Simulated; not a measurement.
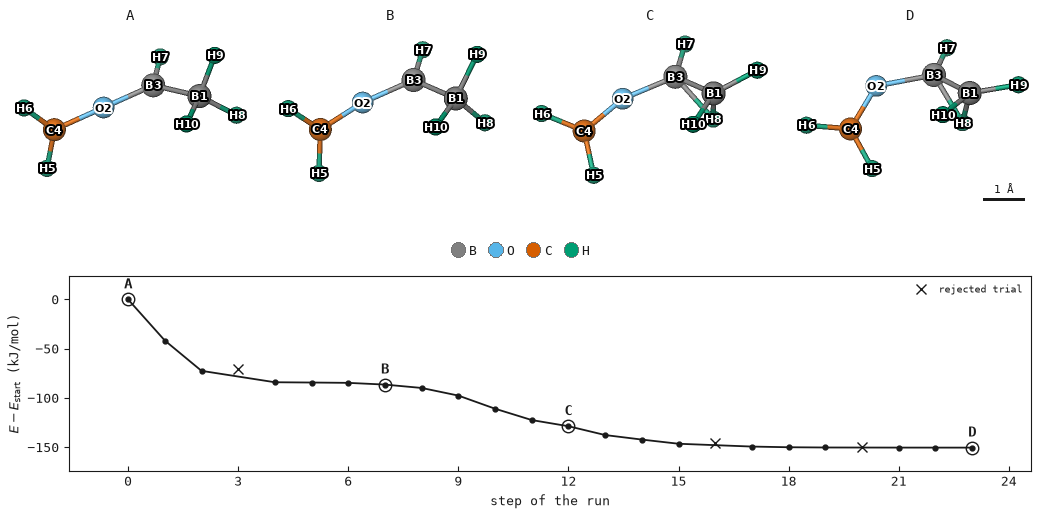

Frames of a relaxation of CH₆B₂O, marked on the history of the run. Style: ball-and-stick. Shown from a free direction.



The calculation used RKS PBE-D4/def2-SVP. Settings: force threshold 0.03 eV/Å; at most 250 steps.

**What happens along the run?**

The largest move after the best rigid fit is that of H8, 1.41 Å. Largest moves by element: H 1.41 Å, O 0.57 Å, C 0.40 Å, B 0.33 Å. Some distances before and after: B3–H8 2.229 → 1.368 Å, B1–H8 1.150 → 1.407 Å, O2–B3 1.340 → 1.443 Å, B1–B3 1.560 → 1.648 Å. Among the angles between lasting bonds that change: B3–B1–H8 109.7° → 52.5°, B3–O2–C4 179.7° → 131.3°, H9–B1–H10 108.8° → 123.6°. Over 20 accepted moves (23 points after the start) the energy falls by 150.3 kJ/mol. The largest force component goes from 3.3 to 0.018 eV/Å. The line search rejected the trial steps at points 3, 16, 20 of the run, counted from 0. From step 0 to 7: H8 moves most (0.39 Å), energy −86.4 kJ/mol. From step 7 to 12: H8 moves most (0.82 Å), energy −42.2 kJ/mol. From step 12 to 23: H5 moves most (0.50 Å), energy −21.7 kJ/mol.

Timing: the run behind this (10 atoms in its input) took 33 s (wall time) on 2 threads of Arm Neoverse V1. Launch command: `dft run in.yaml --threads 2 --pin off --events-out ev --progress --plain --max-ram 4352MiB`. The host was shared, so the time is rough. The program was a development build.
